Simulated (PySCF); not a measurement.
**One shape, several levels: quartet SiH3O**

We compute a comparison of 6 runs (UB2PLYP/STO-3G, UB3LYP/STO-3G, USVWN5/STO-3G, UCISD/STO-3G, ROCCSD(T)/STO-3G, UCCSD(T)/STO-3G) of quartet SiH3O. The job is set up through a Python script.

The calculation is run with PySCF 2.14.0.

### Step 1. The system as given

SiH3O: 5 atoms, total charge 0, spin state quartet. SMILES of the parent species: `O[SiH2]`. The coordinates come from a GFN2-xTB relaxation. This is one conformer, not always the lowest. That shape belongs to the parent species and isn't relaxed for this state.

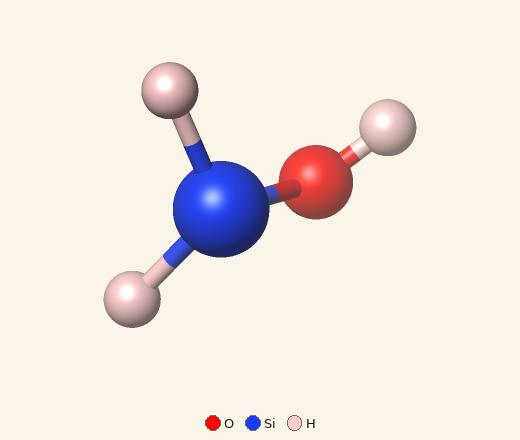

The structure, seen from a chosen angle (oxygen red, silicon blue, hydrogen pink).

### Step 2. A single-point energy at UB2PLYP/STO-3G (run 1)

The input, calc.py:

```python
from pyscf import gto, dft, mp

mol = gto.M(
    atom='''
O      1.053163    -0.819688     1.508871
Si     0.003647     0.646192    -1.009000
H      1.371355    -2.590172     1.539749
H     -2.352369    -0.479197    -1.891162
H     -0.075797     3.242846    -0.148457
''',
    charge=0,
    max_memory=1860,
    basis='sto-3g',
    unit='bohr',
    verbose=3,
    spin=3,
)

mf = dft.UKS(mol)
mf.xc = '0.53*HF + 0.47*B88, 0.73*LYP'
mf.grids.level = 5
mf.conv_tol = 1e-10
mf.kernel()
if not mf.converged:
    mf = mf.newton().run(mf.mo_coeff, mf.mo_occ)

pt = mp.MP2(mf, frozen=6).run()
energy = mf.e_tot + 0.27 * pt.e_corr
print('PT2 part  %.8f' % (0.27 * pt.e_corr))
print('Final energy', energy)
```

Launch:

```sh
$ OMP_NUM_THREADS=1 python calc.py
```

Log:

```text
WARN: HOMO 0.221446651642652 >= LUMO -0.358378914813525

WARN: HOMO 0.300249012459758 >= LUMO 0.106497376156183

WARN: HOMO 0.216059272830715 >= LUMO -0.037091784913841

WARN: HOMO 0.150784920967111 >= LUMO 0.00647815150009434

WARN: HOMO 0.139365716584865 >= LUMO 0.0212640342030885

WARN: HOMO 0.133358952285908 >= LUMO 0.0300217298760489

WARN: HOMO 0.133942595287949 >= LUMO 0.0322587293135016

WARN: HOMO 0.13081228443086 >= LUMO 0.0341500231159908

WARN: HOMO 0.131955131444948 >= LUMO 0.0320980831054608

WARN: HOMO 0.129930030553135 >= LUMO 0.0355962979649171

WARN: HOMO 0.130426972632907 >= LUMO 0.0323176662229907

WARN: HOMO 0.130325373343885 >= LUMO 0.0319291582725393

WARN: HOMO 0.130375271593674 >= LUMO 0.0318195124713698

WARN: HOMO 0.130379350170933 >= LUMO 0.0318047838864219

WARN: HOMO 0.130379931288255 >= LUMO 0.0318036579467543

WARN: HOMO 0.130379486415769 >= LUMO 0.0318033924819137

WARN: HOMO 0.130379622011992 >= LUMO 0.0318034906798498

converged SCF energy = -361.403364954454  <S^2> = 3.7518699  2S+1 = 4.0009348
E(UMP2) = -361.461519527546  E_corr = -0.0581545730923124
E(SCS-UMP2) = -361.469346291378  E_corr = -0.0659813369240892
PT2 part  -0.01570173
Final energy -361.4190666891888
```

Wall time 4.5 s (1 thread of Arm Neoverse V2, shared host); peak memory 0.2 GiB.

### Step 3. A single-point energy at UB3LYP/STO-3G (run 2)

The input, mol.xyz:

```xyz
5

O      0.557310    -0.433760     0.798460
Si     0.001930     0.341950    -0.533940
H      0.725690    -1.370660     0.814800
H     -1.244820    -0.253580    -1.000760
H     -0.040110     1.716040    -0.078560
```

The input, job.py:

```python
from pyscf import gto, dft

system = gto.M(
    atom='mol.xyz',
    max_memory=1860,
    spin=3,
    basis='sto-3g',
    verbose=3,
)

calc0 = dft.UKS(system, xc='b3lyp')
calc0.conv_tol = 1e-10
calc0.grids.level = 5
calc0.kernel()
if not calc0.converged:
    calc0 = calc0.newton().run(calc0.mo_coeff, calc0.mo_occ)

e_final = calc0.e_tot
print('E(%s) = %.9f' % ('B3LYP', e_final))
```

Launch:

```sh
$ OMP_NUM_THREADS=1 python job.py
```

Log:

```text
WARN: HOMO 0.160739136320827 >= LUMO -0.347043943300921

WARN: HOMO 0.266132863451404 >= LUMO 0.135214114213967

WARN: HOMO 0.252664986159369 >= LUMO -0.0614191658820894

WARN: HOMO 0.201629229119932 >= LUMO -0.0777715756954783

WARN: HOMO 0.188817113460245 >= LUMO -0.0825883895730568

WARN: HOMO 0.179015483944974 >= LUMO -0.0864874233899565

WARN: HOMO 0.177266947899892 >= LUMO -0.0868665277090683

WARN: HOMO 0.17693398195159 >= LUMO -0.0870396571510434

WARN: HOMO 0.176281577233789 >= LUMO -0.0873680825347618

WARN: HOMO 0.176073693424618 >= LUMO -0.0875001620156632

WARN: HOMO 0.176099165138136 >= LUMO -0.0875652772119149

WARN: HOMO 0.17609099147686 >= LUMO -0.0875746315830084

WARN: HOMO 0.176092681498634 >= LUMO -0.0875697408102527

WARN: HOMO 0.1760919177519 >= LUMO -0.0875710127182572

WARN: HOMO 0.176091687087193 >= LUMO -0.0875713691577532

converged SCF energy = -361.671221999406  <S^2> = 3.7506195  2S+1 = 4.0003097
E(B3LYP) = -361.671221999
```

Run time: 4.8 s. Hardware: 1 thread of Arm Neoverse V2, shared host; peak memory 0.2 GiB.

Runs 3 to 4 aren't shown in full; the table further down has their settings and results.

### Step 4. A single-point energy at ROCCSD(T)/STO-3G (run 5)

The input, job.py:

```python
from pyscf import gto, scf, cc

mol = gto.M(
    atom='''
O      1.053163    -0.819688     1.508871
Si     0.003647     0.646192    -1.009000
H      1.371355    -2.590172     1.539749
H     -2.352369    -0.479197    -1.891162
H     -0.075797     3.242846    -0.148457
''',
    basis='sto-3g',
    unit='bohr',
    spin=3,
    max_memory=1860,
    verbose=4,
    charge=0,
)

mf = scf.ROHF(mol)
mf.conv_tol = 1e-10
mf.kernel()
if not mf.converged:
    mf = mf.newton().run(mf.mo_coeff, mf.mo_occ)

mycc = cc.CCSD(mf, frozen=6)
mycc.kernel()
e_t = mycc.ccsd_t()
energy = mycc.e_tot + e_t
print('E = %.10f Eh' % energy)
```

Launch:

```sh
$ OMP_NUM_THREADS=1 python job.py
```

Log:

```text
PySCF version 2.14.0

[... 73 lines left out ...]
converged SCF energy = -360.78821248942
[... 1 line left out ...]
WARN: RCCSD method does not support ROHF method. ROHF object is converted to UHF object and UCCSD method is called.
[... 12 lines left out ...]
Init t2, MP2 energy = -0.0433725655379057
[... 25 lines left out ...]
UCCSD converged
[... 2 lines left out ...]
E = -360.8579242541 Eh
```

Wall time 0.74 s (1 thread of Arm Neoverse V2, shared host); peak memory 0.12 GiB.

### Step 5. A single-point energy at UCCSD(T)/STO-3G (run 6)

The input, input.py:

```python
from pyscf import gto, cc

system = gto.M(
    atom='''
O      1.053163    -0.819688     1.508871
Si     0.003647     0.646192    -1.009000
H      1.371355    -2.590172     1.539749
H     -2.352369    -0.479197    -1.891162
H     -0.075797     3.242846    -0.148457
''',
    basis='sto-3g',
    unit='bohr',
    verbose=3,
    spin=3,
    max_memory=1860,
)

mf = system.UHF()
mf.conv_tol = 1e-10
mf.kernel()
if not mf.converged:
    mf = mf.newton().run(mf.mo_coeff, mf.mo_occ)

mycc = cc.CCSD(mf, frozen=6)
mycc.kernel()
e_t = mycc.ccsd_t()
etot = mycc.e_tot + e_t
print('Final energy', etot)
```

Launch:

```sh
$ OMP_NUM_THREADS=1 python input.py
```

Log:

```text
WARN: HOMO 0.312409844861392 >= LUMO -0.371641367752688

WARN: HOMO 0.229146250821313 >= LUMO 0.0949133972656901

WARN: HOMO 0.116782438510734 >= LUMO 0.0620837437203062

converged SCF energy = -360.790074896109  <S^2> = 3.7569293  2S+1 = 4.0034631
E(UCCSD) = -360.8572699263881  E_corr = -0.06719503027896589
UCCSD(T) correction = -0.000657984209461285
Final energy -360.8579279105976
```

It took 0.8 s on 1 thread of Arm Neoverse V2, shared host; peak memory 0.12 GiB.

### Step 6. Overview of the runs

```csv
run,level,frozen core orbitals,integration grid,energy (Eh),dipole moment (D) of the reference,⟨S²⟩,wall time
1,UB2PLYP/STO-3G,6,5,-361.419067,1.43,3.752,4.5 s
2,UB3LYP/STO-3G,–,5,-361.671222,1.17,3.751,4.8 s
3,USVWN5/STO-3G,–,5,-359.893122,0.87,3.750,2.5 s
4,UCISD/STO-3G,6,–,-360.855233,1.84,3.757,0.68 s
5,ROCCSD(T)/STO-3G,6,–,-360.857924,1.86,3.750,0.74 s
6,UCCSD(T)/STO-3G,6,–,-360.857928,1.84,3.757,0.8 s
```

### Step 7. Outcome

| quantity | value |
| --- | --- |
| run 6: total energy | -360.85793 Eh |
| run 6: dipole moment (Hartree–Fock density) | 1.84 D |
| run 6: correlation energy (6 core orbitals frozen) | -67.9 mEh |
| run 6: (T) correction | -0.66 mEh |
| run 6: ⟨S²⟩ of the reference determinant | 3.757 |
| run 6: T1 diagnostic | 0.015 |

What this shows: Among the runs that give it from their own density at one geometry, the dipole moment runs from 0.87 D (USVWN5/STO-3G) to 1.43 D (UB2PLYP/STO-3G). A double hybrid's value is that of its SCF part. Totals of different functionals can't be ranked against each other. In runs 1, 2, 3, 4, 5, 6 the basis is minimal, so dipoles, gaps and forces are rough. All runs together took 14 s, the longest 4.8 s.
